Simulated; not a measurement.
## ZnSiH$_{5}$Cl: molecular dynamics (part 1 of 3)

System: ZnSiH$_{5}$Cl.
Method: RKS BLYP-D4/def2-SVP.

It belongs to a series of runs on one base structure; here: dynamics from the highest image of the converged band. Figures and captions count atoms from 1; the log counts them from 0 in places.

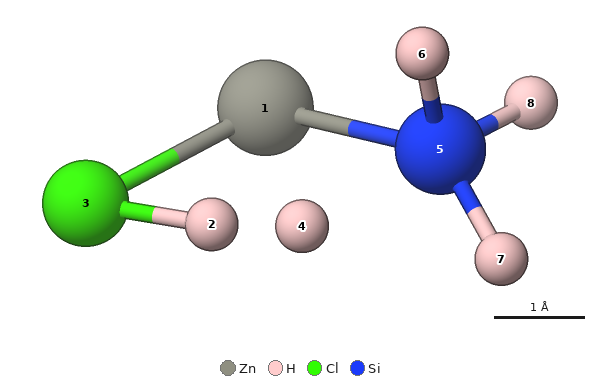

The structure as given in the input (ball-and-stick view, seen at a tilt; atoms are numbered from 1 in the order of the input). Sticks mark near contacts. Bond lengths as drawn: Cl–H 1.57 Å, Cl–Zn 2.61 Å, H–Si 1.50 to 1.51 Å and Si–Zn 2.64 Å.

Input
```yaml
crystal:
  periodic: [false, false, false]
  atoms:
    - { symbol: Zn, position_ang: [-1.448143, -0.194988, -1.284895] }
    - { symbol: H, position_ang: [-0.070303, -1.654824, 0.09325] }
    - { symbol: Cl, position_ang: [-1.143134, -2.655252, -0.464695] }
    - { symbol: H, position_ang: [0.466968, -0.804585, 0.205211] }
    - { symbol: Si, position_ang: [0.397566, 0.990299, 0.187296] }
    - { symbol: H, position_ang: [-0.254473, 1.103576, 1.531414] }
    - { symbol: H, position_ang: [1.898425, 0.933654, 0.289351] }
    - { symbol: H, position_ang: [0.153193, 2.282219, -0.55693] }
basis:
  gaussian: { orbitals: def2-SVP }
hamiltonian:
  xc: blyp
  dispersion: d4
md:
  timestep: 0.5
  n_steps: 200
  ensemble: nve
  temperature: 100.0
  initial_velocities: maxwell_boltzmann
  seed: 6449
```

Command:
```bash
dft run input.yaml --threads 2 --pin off --max-ram 3072MiB --backend cpu --events-out ev --progress --plain --runs-dir out
```

What the program printed
```
Engine: dft, aarch64-unknown-linux-gnu
Functional definition: BLYP
  parameter beta = 0.0042
  parameter a = 0.04918
  parameter b = 0.132
  parameter c = 0.2533
  parameter d = 0.349
  exchange = b88_x(beta = beta)
  correlation = lyp_c(a = a, b = b, c = c, d = d)
1039 factors; their error is unknown
mean field evaluation 1: about -68882.7815 eV, gradient 4.2e1 eV
mean field evaluation 2: about -68872.5146 eV, gradient 7.5e1 eV
mean field evaluation 4: about -68887.5428 eV, gradient 6.5e0 eV
mean field evaluation 8: about -68887.7177 eV, gradient 1.6e-1 eV
mean field evaluation 16: about -68887.6492 eV, gradient 9.0e-5 eV
mean field -68887.64920477 eV, -2531.5744145497 hartree, gradient 2.1e-5 eV, S^2 0.000000; 0 other end points of the search recorded, 0 dependent functions left out
the calculation of the forces begins
reference -68887.64955007 eV, -2531.5744272392 hartree; 33, 33 occupied and 59, 59 virtual orbitals, 1039 factors
md step     0: t =     0.00 fs  T =   100.0 K  F+E_penalty+E_count = -68888.03069989 eV  E_kin = 0.077556 eV  conserved = -68887.95314389 eV  (27 SCF iters)
these checks for a lower state are left out or cut short: starts, cluster_reference, orbital_swaps, neighbouring_geometries, increment
1039 factors; their error is unknown
mean field -68887.64664559 eV, -2531.5743205014 hartree, gradient 2.4e-5 eV, S^2 0.000000; 0 other end points of the search recorded, 0 dependent functions left out
the calculation of the forces begins
reference -68887.64699107 eV, -2531.5743331976 hartree; 33, 33 occupied and 59, 59 virtual orbitals, 1039 factors
md step     1: t =     0.50 fs  T =    97.9 K  F+E_penalty+E_count = -68888.02903217 eV  E_kin = 0.075904 eV  conserved = -68887.95312805 eV  (31 SCF iters, 3 dispersion substeps)
[... from here on the SCF iterations and repeated set-up lines of each step are left out, up to the last step ...]
md step     2: t =     1.00 fs  T =    92.1 K  F+E_penalty+E_count = -68888.02450115 eV  E_kin = 0.071410 eV  conserved = -68887.95309079 eV  (31 SCF iters, 3 dispersion substeps)
md step     3: t =     1.50 fs  T =    83.4 K  F+E_penalty+E_count = -68888.01769913 eV  E_kin = 0.064662 eV  conserved = -68887.95303722 eV  (31 SCF iters, 3 dispersion substeps)
md step     4: t =     2.00 fs  T =    72.9 K  F+E_penalty+E_count = -68888.00949228 eV  E_kin = 0.056517 eV  conserved = -68887.95297505 eV  (31 SCF iters, 3 dispersion substeps)
md step     5: t =     2.50 fs  T =    61.9 K  F+E_penalty+E_count = -68888.00089474 eV  E_kin = 0.047981 eV  conserved = -68887.95291376 eV  (31 SCF iters, 3 dispersion substeps)
md step     6: t =     3.00 fs  T =    51.7 K  F+E_penalty+E_count = -68887.99292097 eV  E_kin = 0.040061 eV  conserved = -68887.95286045 eV  (31 SCF iters, 3 dispersion substeps)
md step     7: t =     3.50 fs  T =    43.4 K  F+E_penalty+E_count = -68887.98644795 eV  E_kin = 0.033625 eV  conserved = -68887.95282248 eV  (30 SCF iters, 3 dispersion substeps)
md step     8: t =     4.00 fs  T =    37.8 K  F+E_penalty+E_count = -68887.98209571 eV  E_kin = 0.029292 eV  conserved = -68887.95280366 eV  (31 SCF iters, 3 dispersion substeps)
md step     9: t =     4.50 fs  T =    35.3 K  F+E_penalty+E_count = -68887.98015431 eV  E_kin = 0.027349 eV  conserved = -68887.95280529 eV  (30 SCF iters, 3 dispersion substeps)
md step    10: t =     5.00 fs  T =    35.8 K  F+E_penalty+E_count = -68887.98056147 eV  E_kin = 0.027735 eV  conserved = -68887.95282599 eV  (31 SCF iters, 3 dispersion substeps)
md step    11: t =     5.50 fs  T =    38.8 K  F+E_penalty+E_count = -68887.98293313 eV  E_kin = 0.030071 eV  conserved = -68887.95286169 eV  (31 SCF iters, 3 dispersion substeps)
md step    12: t =     6.00 fs  T =    43.5 K  F+E_penalty+E_count = -68887.98664002 eV  E_kin = 0.033733 eV  conserved = -68887.95290720 eV  (31 SCF iters, 3 dispersion substeps)
md step    13: t =     6.50 fs  T =    48.9 K  F+E_penalty+E_count = -68887.99091106 eV  E_kin = 0.037955 eV  conserved = -68887.95295575 eV  (30 SCF iters, 3 dispersion substeps)
md step    14: t =     7.00 fs  T =    54.1 K  F+E_penalty+E_count = -68887.99495033 eV  E_kin = 0.041950 eV  conserved = -68887.95299993 eV  (30 SCF iters, 3 dispersion substeps)
md step    15: t =     7.50 fs  T =    58.0 K  F+E_penalty+E_count = -68887.99805284 eV  E_kin = 0.045020 eV  conserved = -68887.95303334 eV  (30 SCF iters, 3 dispersion substeps)
md step    16: t =     8.00 fs  T =    60.2 K  F+E_penalty+E_count = -68887.99970680 eV  E_kin = 0.046655 eV  conserved = -68887.95305195 eV  (30 SCF iters, 3 dispersion substeps)
md step    17: t =     8.50 fs  T =    60.1 K  F+E_penalty+E_count = -68887.99966768 eV  E_kin = 0.046616 eV  conserved = -68887.95305129 eV  (28 SCF iters, 3 dispersion substeps)
md step    18: t =     9.00 fs  T =    58.0 K  F+E_penalty+E_count = -68887.99800488 eV  E_kin = 0.044973 eV  conserved = -68887.95303174 eV  (30 SCF iters, 3 dispersion substeps)
md step    19: t =     9.50 fs  T =    54.3 K  F+E_penalty+E_count = -68887.99509458 eV  E_kin = 0.042099 eV  conserved = -68887.95299560 eV  (30 SCF iters, 3 dispersion substeps)
md step    20: t =    10.00 fs  T =    49.8 K  F+E_penalty+E_count = -68887.99156624 eV  E_kin = 0.038617 eV  conserved = -68887.95294891 eV  (30 SCF iters, 3 dispersion substeps)
md step    21: t =    10.50 fs  T =    45.5 K  F+E_penalty+E_count = -68887.98819812 eV  E_kin = 0.035298 eV  conserved = -68887.95290035 eV  (30 SCF iters, 3 dispersion substeps)
md step    22: t =    11.00 fs  T =    42.4 K  F+E_penalty+E_count = -68887.98577770 eV  E_kin = 0.032918 eV  conserved = -68887.95285963 eV  (30 SCF iters, 3 dispersion substeps)
md step    23: t =    11.50 fs  T =    41.4 K  F+E_penalty+E_count = -68887.98495102 eV  E_kin = 0.032116 eV  conserved = -68887.95283495 eV  (30 SCF iters, 3 dispersion substeps)
md step    24: t =    12.00 fs  T =    42.9 K  F+E_penalty+E_count = -68887.98609517 eV  E_kin = 0.033263 eV  conserved = -68887.95283201 eV  (30 SCF iters, 3 dispersion substeps)
md step    25: t =    12.50 fs  T =    46.9 K  F+E_penalty+E_count = -68887.98924075 eV  E_kin = 0.036390 eV  conserved = -68887.95285107 eV  (30 SCF iters, 3 dispersion substeps)
md step    26: t =    13.00 fs  T =    53.1 K  F+E_penalty+E_count = -68887.99406980 eV  E_kin = 0.041182 eV  conserved = -68887.95288772 eV  (30 SCF iters, 3 dispersion substeps)
md step    27: t =    13.50 fs  T =    60.7 K  F+E_penalty+E_count = -68887.99998702 eV  E_kin = 0.047053 eV  conserved = -68887.95293361 eV  (30 SCF iters, 3 dispersion substeps)
md step    28: t =    14.00 fs  T =    68.7 K  F+E_penalty+E_count = -68888.00624815 eV  E_kin = 0.053269 eV  conserved = -68887.95297891 eV  (29 SCF iters, 3 dispersion substeps)
md step    29: t =    14.50 fs  T =    76.2 K  F+E_penalty+E_count = -68888.01211315 eV  E_kin = 0.059098 eV  conserved = -68887.95301474 eV  (30 SCF iters, 3 dispersion substeps)
md step    30: t =    15.00 fs  T =    82.5 K  F+E_penalty+E_count = -68888.01698826 eV  E_kin = 0.063954 eV  conserved = -68887.95303475 eV  (30 SCF iters, 3 dispersion substeps)
md step    31: t =    15.50 fs  T =    87.0 K  F+E_penalty+E_count = -68888.02052899 eV  E_kin = 0.067493 eV  conserved = -68887.95303562 eV  (30 SCF iters, 3 dispersion substeps)
md step    32: t =    16.00 fs  T =    89.8 K  F+E_penalty+E_count = -68888.02269125 eV  E_kin = 0.069672 eV  conserved = -68887.95301925 eV  (30 SCF iters, 3 dispersion substeps)
md step    33: t =    16.50 fs  T =    91.2 K  F+E_penalty+E_count = -68888.02371972 eV  E_kin = 0.070733 eV  conserved = -68887.95298711 eV  (30 SCF iters, 3 dispersion substeps)
md step    34: t =    17.00 fs  T =    91.7 K  F+E_penalty+E_count = -68888.02410125 eV  E_kin = 0.071156 eV  conserved = -68887.95294560 eV  (30 SCF iters, 3 dispersion substeps)
md step    35: t =    17.50 fs  T =    92.3 K  F+E_penalty+E_count = -68888.02447643 eV  E_kin = 0.071575 eV  conserved = -68887.95290106 eV  (30 SCF iters, 3 dispersion substeps)
md step    36: t =    18.00 fs  T =    93.7 K  F+E_penalty+E_count = -68888.02554097 eV  E_kin = 0.072681 eV  conserved = -68887.95285969 eV  (27 SCF iters, 3 dispersion substeps)
md step    37: t =    18.50 fs  T =    96.9 K  F+E_penalty+E_count = -68888.02794516 eV  E_kin = 0.075118 eV  conserved = -68887.95282744 eV  (30 SCF iters, 3 dispersion substeps)
md step    38: t =    19.00 fs  T =   102.4 K  F+E_penalty+E_count = -68888.03220135 eV  E_kin = 0.079391 eV  conserved = -68887.95281004 eV  (30 SCF iters, 3 dispersion substeps)
md step    39: t =    19.50 fs  T =   110.6 K  F+E_penalty+E_count = -68888.03860362 eV  E_kin = 0.085793 eV  conserved = -68887.95281080 eV  (29 SCF iters, 3 dispersion substeps)
md step    40: t =    20.00 fs  T =   121.6 K  F+E_penalty+E_count = -68888.04717008 eV  E_kin = 0.094338 eV  conserved = -68887.95283247 eV  (30 SCF iters, 3 dispersion substeps)
md step    41: t =    20.50 fs  T =   135.0 K  F+E_penalty+E_count = -68888.05760519 eV  E_kin = 0.104729 eV  conserved = -68887.95287630 eV  (30 SCF iters, 3 dispersion substeps)
md step    42: t =    21.00 fs  T =   150.0 K  F+E_penalty+E_count = -68888.06928969 eV  E_kin = 0.116349 eV  conserved = -68887.95294030 eV  (30 SCF iters, 3 dispersion substeps)
md step    43: t =    21.50 fs  T =   165.4 K  F+E_penalty+E_count = -68888.08131127 eV  E_kin = 0.128291 eV  conserved = -68887.95302022 eV  (30 SCF iters, 3 dispersion substeps)
md step    44: t =    22.00 fs  T =   179.8 K  F+E_penalty+E_count = -68888.09254335 eV  E_kin = 0.139436 eV  conserved = -68887.95310709 eV  (30 SCF iters, 3 dispersion substeps)
md step    45: t =    22.50 fs  T =   191.6 K  F+E_penalty+E_count = -68888.10179105 eV  E_kin = 0.148604 eV  conserved = -68887.95318717 eV  (30 SCF iters, 3 dispersion substeps)
md step    46: t =    23.00 fs  T =   199.6 K  F+E_penalty+E_count = -68888.10800754 eV  E_kin = 0.154766 eV  conserved = -68887.95324129 eV  (30 SCF iters, 3 dispersion substeps)
md step    47: t =    23.50 fs  T =   202.8 K  F+E_penalty+E_count = -68888.11057174 eV  E_kin = 0.157320 eV  conserved = -68887.95325187 eV  (29 SCF iters, 3 dispersion substeps)
md step    48: t =    24.00 fs  T =   201.6 K  F+E_penalty+E_count = -68888.10955817 eV  E_kin = 0.156353 eV  conserved = -68887.95320515 eV  (29 SCF iters, 3 dispersion substeps)
md step    49: t =    24.50 fs  T =   197.0 K  F+E_penalty+E_count = -68888.10591264 eV  E_kin = 0.152810 eV  conserved = -68887.95310277 eV  (29 SCF iters, 3 dispersion substeps)
md step    50: t =    25.00 fs  T =   191.4 K  F+E_penalty+E_count = -68888.10139933 eV  E_kin = 0.148433 eV  conserved = -68887.95296620 eV  (29 SCF iters, 3 dispersion substeps)
md step    51: t =    25.50 fs  T =   187.5 K  F+E_penalty+E_count = -68888.09824949 eV  E_kin = 0.145413 eV  conserved = -68887.95283636 eV  (28 SCF iters, 3 dispersion substeps)
md step    52: t =    26.00 fs  T =   188.0 K  F+E_penalty+E_count = -68888.09855022 eV  E_kin = 0.145795 eV  conserved = -68887.95275550 eV  (27 SCF iters, 3 dispersion substeps)
md step    53: t =    26.50 fs  T =   194.5 K  F+E_penalty+E_count = -68888.10359473 eV  E_kin = 0.150843 eV  conserved = -68887.95275125 eV  (27 SCF iters, 3 dispersion substeps)
md step    54: t =    27.00 fs  T =   207.1 K  F+E_penalty+E_count = -68888.11346871 eV  E_kin = 0.160646 eV  conserved = -68887.95282299 eV  (27 SCF iters, 3 dispersion substeps)
md step    55: t =    27.50 fs  T =   224.5 K  F+E_penalty+E_count = -68888.12707235 eV  E_kin = 0.174131 eV  conserved = -68887.95294099 eV  (26 SCF iters, 3 dispersion substeps)
md step    56: t =    28.00 fs  T =   244.3 K  F+E_penalty+E_count = -68888.14256591 eV  E_kin = 0.189502 eV  conserved = -68887.95306432 eV  (27 SCF iters, 3 dispersion substeps)
md step    57: t =    28.50 fs  T =   264.1 K  F+E_penalty+E_count = -68888.15800584 eV  E_kin = 0.204849 eV  conserved = -68887.95315659 eV  (27 SCF iters, 3 dispersion substeps)
md step    58: t =    29.00 fs  T =   282.0 K  F+E_penalty+E_count = -68888.17190443 eV  E_kin = 0.218705 eV  conserved = -68887.95319967 eV  (27 SCF iters, 3 dispersion substeps)
md step    59: t =    29.50 fs  T =   297.0 K  F+E_penalty+E_count = -68888.18352520 eV  E_kin = 0.230331 eV  conserved = -68887.95319413 eV  (27 SCF iters, 3 dispersion substeps)
md step    60: t =    30.00 fs  T =   309.1 K  F+E_penalty+E_count = -68888.19289199 eV  E_kin = 0.239740 eV  conserved = -68887.95315228 eV  (27 SCF iters, 3 dispersion substeps)
md step    61: t =    30.50 fs  T =   319.1 K  F+E_penalty+E_count = -68888.20060404 eV  E_kin = 0.247511 eV  conserved = -68887.95309330 eV  (27 SCF iters, 3 dispersion substeps)
md step    62: t =    31.00 fs  T =   328.2 K  F+E_penalty+E_count = -68888.20756610 eV  E_kin = 0.254534 eV  conserved = -68887.95303162 eV  (27 SCF iters, 3 dispersion substeps)
md step    63: t =    31.50 fs  T =   337.5 K  F+E_penalty+E_count = -68888.21474800 eV  E_kin = 0.261769 eV  conserved = -68887.95297868 eV  (27 SCF iters, 3 dispersion substeps)
md step    64: t =    32.00 fs  T =   348.2 K  F+E_penalty+E_count = -68888.22300275 eV  E_kin = 0.270062 eV  conserved = -68887.95294055 eV  (27 SCF iters, 3 dispersion substeps)
md step    65: t =    32.50 fs  T =   361.1 K  F+E_penalty+E_count = -68888.23295646 eV  E_kin = 0.280036 eV  conserved = -68887.95292010 eV  (28 SCF iters, 3 dispersion substeps)
md step    66: t =    33.00 fs  T =   376.5 K  F+E_penalty+E_count = -68888.24494645 eV  E_kin = 0.292026 eV  conserved = -68887.95292024 eV  (27 SCF iters, 3 dispersion substeps)
md step    67: t =    33.50 fs  T =   394.6 K  F+E_penalty+E_count = -68888.25897901 eV  E_kin = 0.306036 eV  conserved = -68887.95294321 eV  (27 SCF iters, 3 dispersion substeps)
md step    68: t =    34.00 fs  T =   414.8 K  F+E_penalty+E_count = -68888.27470083 eV  E_kin = 0.321710 eV  conserved = -68887.95299038 eV  (27 SCF iters, 3 dispersion substeps)
md step    69: t =    34.50 fs  T =   436.2 K  F+E_penalty+E_count = -68888.29139206 eV  E_kin = 0.338333 eV  conserved = -68887.95305917 eV  (28 SCF iters, 3 dispersion substeps)
md step    70: t =    35.00 fs  T =   457.6 K  F+E_penalty+E_count = -68888.30801873 eV  E_kin = 0.354878 eV  conserved = -68887.95314116 eV  (29 SCF iters, 3 dispersion substeps)
md step    71: t =    35.50 fs  T =   477.3 K  F+E_penalty+E_count = -68888.32338571 eV  E_kin = 0.370167 eV  conserved = -68887.95321829 eV  (29 SCF iters, 3 dispersion substeps)
md step    72: t =    36.00 fs  T =   494.0 K  F+E_penalty+E_count = -68888.33642567 eV  E_kin = 0.383162 eV  conserved = -68887.95326413 eV  (28 SCF iters, 3 dispersion substeps)
md step    73: t =    36.50 fs  T =   507.2 K  F+E_penalty+E_count = -68888.34659975 eV  E_kin = 0.393348 eV  conserved = -68887.95325158 eV  (29 SCF iters, 3 dispersion substeps)
md step    74: t =    37.00 fs  T =   517.2 K  F+E_penalty+E_count = -68888.35429339 eV  E_kin = 0.401127 eV  conserved = -68887.95316602 eV  (26 SCF iters, 3 dispersion substeps)
md step    75: t =    37.50 fs  T =   526.0 K  F+E_penalty+E_count = -68888.36100119 eV  E_kin = 0.407980 eV  conserved = -68887.95302153 eV  (28 SCF iters, 3 dispersion substeps)
md step    76: t =    38.00 fs  T =   536.7 K  F+E_penalty+E_count = -68888.36907476 eV  E_kin = 0.416209 eV  conserved = -68887.95286546 eV  (27 SCF iters, 3 dispersion substeps)
md step    77: t =    38.50 fs  T =   552.1 K  F+E_penalty+E_count = -68888.38096833 eV  E_kin = 0.428201 eV  conserved = -68887.95276725 eV  (27 SCF iters, 3 dispersion substeps)
md step    78: t =    39.00 fs  T =   574.3 K  F+E_penalty+E_count = -68888.39819957 eV  E_kin = 0.445418 eV  conserved = -68887.95278107 eV  (28 SCF iters, 3 dispersion substeps)
md step    79: t =    39.50 fs  T =   602.9 K  F+E_penalty+E_count = -68888.42053700 eV  E_kin = 0.467622 eV  conserved = -68887.95291482 eV  (27 SCF iters, 3 dispersion substeps)
md step    80: t =    40.00 fs  T =   635.4 K  F+E_penalty+E_count = -68888.44588734 eV  E_kin = 0.492765 eV  conserved = -68887.95312189 eV  (28 SCF iters, 3 dispersion substeps)
md step    81: t =    40.50 fs  T =   667.5 K  F+E_penalty+E_count = -68888.47099961 eV  E_kin = 0.517674 eV  conserved = -68887.95332562 eV  (28 SCF iters, 3 dispersion substeps)
md step    82: t =    41.00 fs  T =   695.2 K  F+E_penalty+E_count = -68888.49263433 eV  E_kin = 0.539178 eV  conserved = -68887.95345651 eV  (28 SCF iters, 3 dispersion substeps)
md step    83: t =    41.50 fs  T =   715.8 K  F+E_penalty+E_count = -68888.50863883 eV  E_kin = 0.555160 eV  conserved = -68887.95347920 eV  (28 SCF iters, 3 dispersion substeps)
md step    84: t =    42.00 fs  T =   728.7 K  F+E_penalty+E_count = -68888.51851760 eV  E_kin = 0.565120 eV  conserved = -68887.95339810 eV  (28 SCF iters, 3 dispersion substeps)
md step    85: t =    42.50 fs  T =   735.2 K  F+E_penalty+E_count = -68888.52340615 eV  E_kin = 0.570161 eV  conserved = -68887.95324499 eV  (28 SCF iters, 3 dispersion substeps)
md step    86: t =    43.00 fs  T =   738.2 K  F+E_penalty+E_count = -68888.52561121 eV  E_kin = 0.572550 eV  conserved = -68887.95306156 eV  (27 SCF iters, 3 dispersion substeps)
md step    87: t =    43.50 fs  T =   741.5 K  F+E_penalty+E_count = -68888.52796370 eV  E_kin = 0.575075 eV  conserved = -68887.95288874 eV  (28 SCF iters, 3 dispersion substeps)
md step    88: t =    44.00 fs  T =   748.4 K  F+E_penalty+E_count = -68888.53317591 eV  E_kin = 0.580417 eV  conserved = -68887.95275867 eV  (27 SCF iters, 3 dispersion substeps)
md step    89: t =    44.50 fs  T =   761.6 K  F+E_penalty+E_count = -68888.54332306 eV  E_kin = 0.590630 eV  conserved = -68887.95269307 eV  (26 SCF iters, 3 dispersion substeps)
md step    90: t =    45.00 fs  T =   782.4 K  F+E_penalty+E_count = -68888.55949388 eV  E_kin = 0.606792 eV  conserved = -68887.95270151 eV  (27 SCF iters, 3 dispersion substeps)
md step    91: t =    45.50 fs  T =   810.8 K  F+E_penalty+E_count = -68888.58162988 eV  E_kin = 0.628846 eV  conserved = -68887.95278339 eV  (27 SCF iters, 3 dispersion substeps)
md step    92: t =    46.00 fs  T =   845.4 K  F+E_penalty+E_count = -68888.60854684 eV  E_kin = 0.655621 eV  conserved = -68887.95292617 eV  (27 SCF iters, 3 dispersion substeps)
md step    93: t =    46.50 fs  T =   883.3 K  F+E_penalty+E_count = -68888.63814263 eV  E_kin = 0.685035 eV  conserved = -68887.95310741 eV  (27 SCF iters, 3 dispersion substeps)
md step    94: t =    47.00 fs  T =   921.2 K  F+E_penalty+E_count = -68888.66777581 eV  E_kin = 0.714482 eV  conserved = -68887.95329340 eV  (27 SCF iters, 3 dispersion substeps)
md step    95: t =    47.50 fs  T =   955.9 K  F+E_penalty+E_count = -68888.69480164 eV  E_kin = 0.741359 eV  conserved = -68887.95344259 eV  (27 SCF iters, 3 dispersion substeps)
md step    96: t =    48.00 fs  T =   984.7 K  F+E_penalty+E_count = -68888.71721027 eV  E_kin = 0.763697 eV  conserved = -68887.95351367 eV  (27 SCF iters, 3 dispersion substeps)
md step    97: t =    48.50 fs  T =  1006.7 K  F+E_penalty+E_count = -68888.73424539 eV  E_kin = 0.780770 eV  conserved = -68887.95347499 eV  (28 SCF iters, 3 dispersion substeps)
md step    98: t =    49.00 fs  T =  1023.1 K  F+E_penalty+E_count = -68888.74681051 eV  E_kin = 0.793488 eV  conserved = -68887.95332274 eV  (28 SCF iters, 3 dispersion substeps)
md step    99: t =    49.50 fs  T =  1037.1 K  F+E_penalty+E_count = -68888.75740566 eV  E_kin = 0.804314 eV  conserved = -68887.95309203 eV  (28 SCF iters, 3 dispersion substeps)
md step   100: t =    50.00 fs  T =  1052.9 K  F+E_penalty+E_count = -68888.76944591 eV  E_kin = 0.816587 eV  conserved = -68887.95285889 eV  (28 SCF iters, 3 dispersion substeps)
md step   101: t =    50.50 fs  T =  1074.5 K  F+E_penalty+E_count = -68888.78607076 eV  E_kin = 0.833362 eV  conserved = -68887.95270910 eV  (28 SCF iters, 3 dispersion substeps)
```

Run time: the BLYP-D4/def2-SVP dynamics run behind this (8 atoms in its input) needed 5.3 min on 2 threads of Arm Neoverse V1, with a peak memory of 0.13 GiB. The host was shared with other jobs. The program was a development build.
